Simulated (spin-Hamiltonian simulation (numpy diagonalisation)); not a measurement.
# Cu²⁺: spin levels against field

Levels of a spin Hamiltonian for Cu²⁺ in an elongated octahedron with the field along x. Spin S = 1/2; g⊥ = 2.0798 and g∥ = 2.1979; A⊥(⁶³Cu) = −18.5 MHz and A∥(⁶³Cu) = −368 MHz.

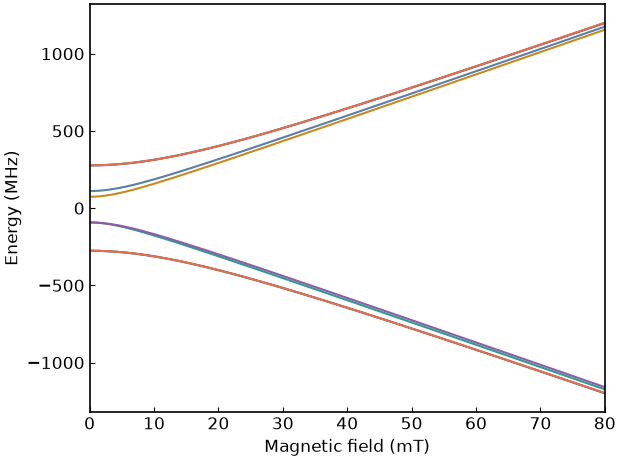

The diagram has 8 levels: 2S + 1 = 2 for the electron spin times 2I + 1 = 4 for the ⁶³Cu nucleus. At zero field they fall into five groups between 0 and 553 MHz above the lowest. The splitting comes from the hyperfine coupling alone. Towards strong fields the slopes approach ±g μ_B/2h = ±14.6 GHz/T.

Unless a measurement is named, the values are calculated.
